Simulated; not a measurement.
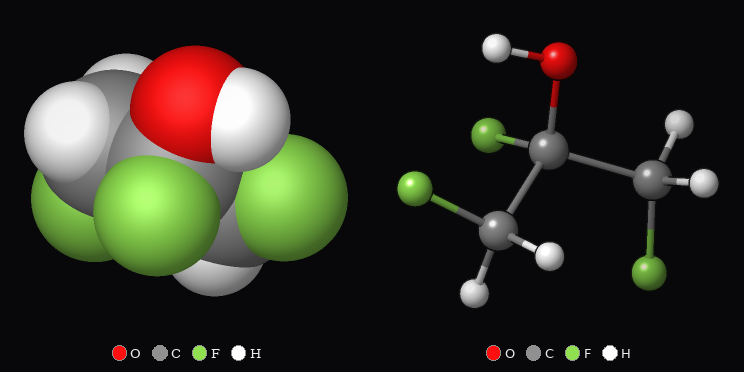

The same structure drawn twice, from different directions.

Computed geometry: PBE0-D4/def2-TZVP optimisation.

Identify the structure.

The molecule is C₃H₅F₃O. As SMILES it reads `OC(F)(CF)CF`. It has no ring. Among its groups: alcohol, C–F bond. This geometry has C1 symmetry. Coordination: 1 O bent; 3 C tetrahedral.

The parts below concern this one geometry. Atoms keep their numbers from picture to picture.

## Geometry

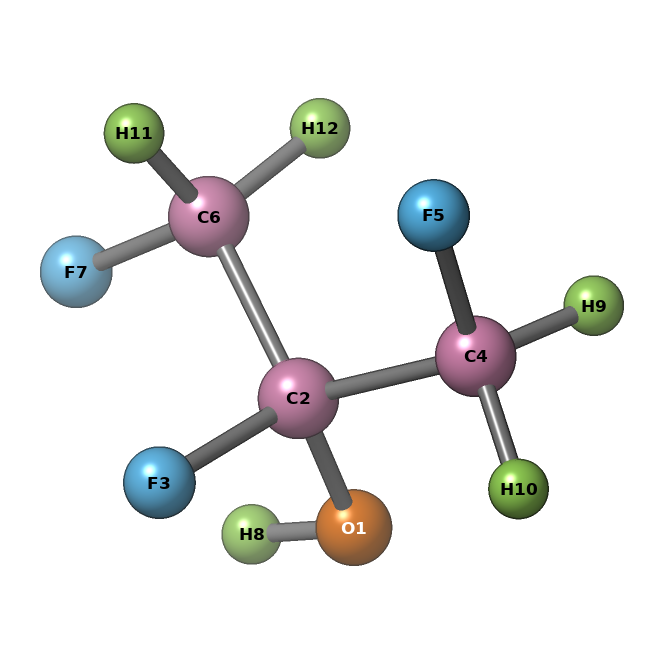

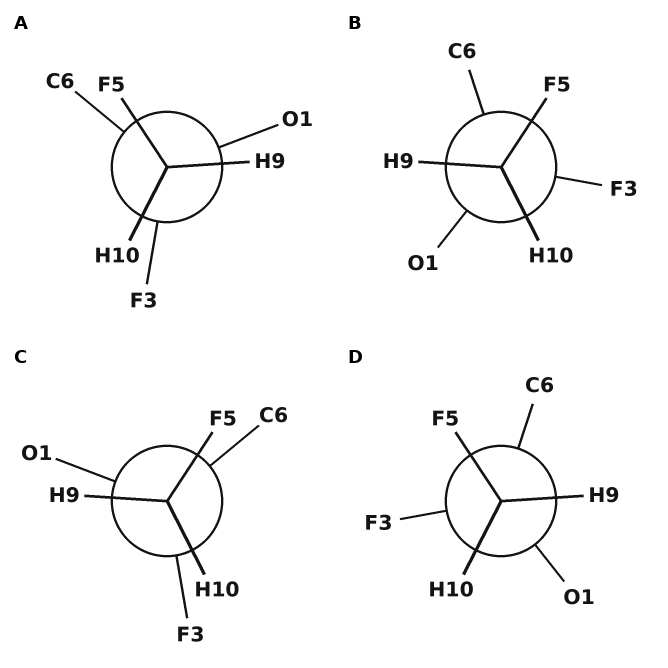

Depth is shown by fading: the farther an atom, the more it takes the colour of the background. Bonds that would overlap in a projection are set slightly apart.

Question: Which Newman projection shows the view along C4–C2, with C4 in front?

Answer: D. The torsion angle F5–C4–C2–F3 is −67°, synclinal (gauche).

## Electronic properties

Level of theory: RKS r2SCAN-D4/def2-TZVPP.

What does the calculation give?

- dipole moment: 1.85 D
- HOMO energy (Kohn–Sham orbital): −7.97 eV
- LUMO energy (Kohn–Sham orbital): 0.29 eV
- HOMO–LUMO gap: 8.26 eV
- dispersion correction: −5.4 kJ/mol
- vertical ionisation energy: 11.12 eV

## Charges

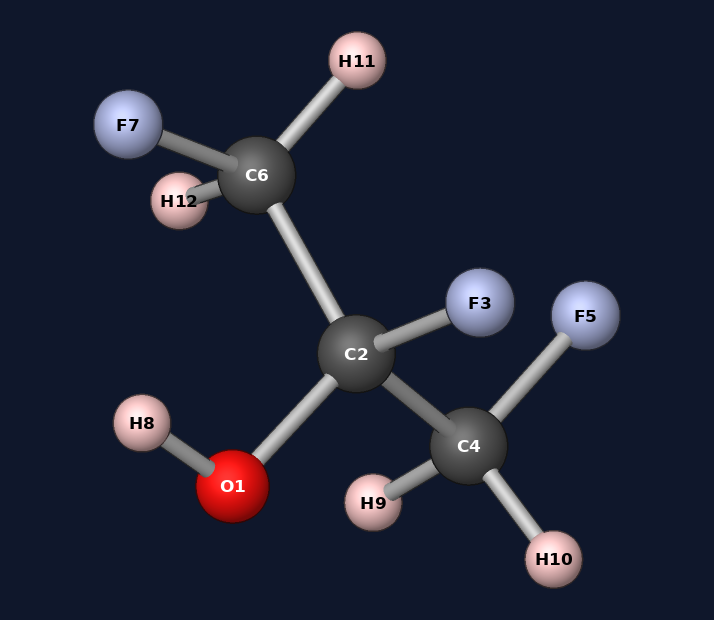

The questions are on Mulliken charges. Level of theory: RKS ωB97M-V/def2-TZVPP.

List the Mulliken charges.

```
atom  value (e)
  O1      −0.29
  C2       0.26
  F3      −0.21
  C4       0.02
  F5      −0.22
  C6       0.02
  F7      −0.23
  H8       0.20
  H9       0.11
 H10       0.12
 H11       0.12
 H12       0.10
```

## Vibrations

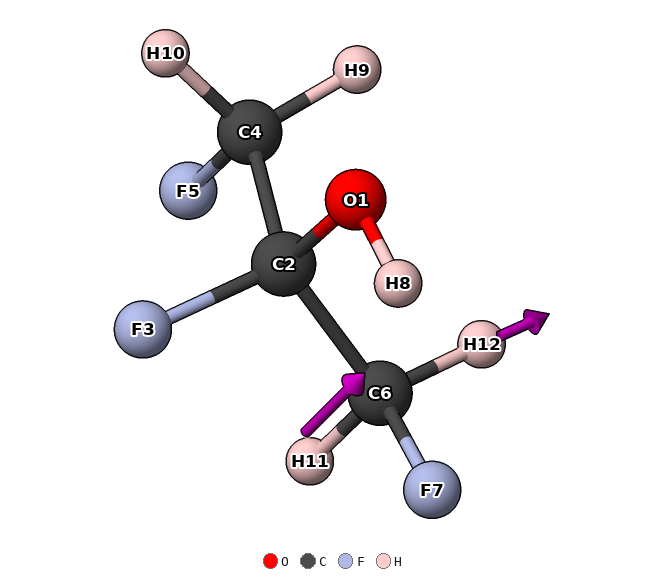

The arrows show one normal mode. Harmonic vibrations computed with RKS PBE0-D4/def2-TZVP at a stationary point of the same level.

Question: What kind of motion is it?

Answer: Mostly out-of-phase stretching of 2 C–H bonds.

Question: At what wavenumber does it lie?

Answer: 3159 cm⁻¹; it is mode 29 of 30 counted from the lowest.

Mulliken values depend strongly on the basis set and can even reverse the polarity of a bond.

Wall-clock times with 12 atoms in the input: r2SCAN-D4/def2-TZVPP single point, 4.8 s on 4 threads; wB97M-V/def2-TZVPP single point, 12 s on 4 threads; r2SCAN-D4/def2-TZVPP, 15 s on one NVIDIA H100 GPU, with 2 threads; PBE0-D4/def2-TZVP relaxation, 33 s on 4 threads; PBE0-D4/def2-TZVP vibrational analysis, 3.3 min on 4 threads. They ran on 2 to 4 threads of AMD EPYC 7R13 or Arm Neoverse V2, plus one NVIDIA H100 GPU for one of the runs. Launch command of the longest: `dft run in.yaml --threads 4 --pin off --events-out ev --progress --plain --max-ram 11315MiB`. Each time covers all that its run computed. The hosts and some GPUs were shared with other jobs. The program was a development build.
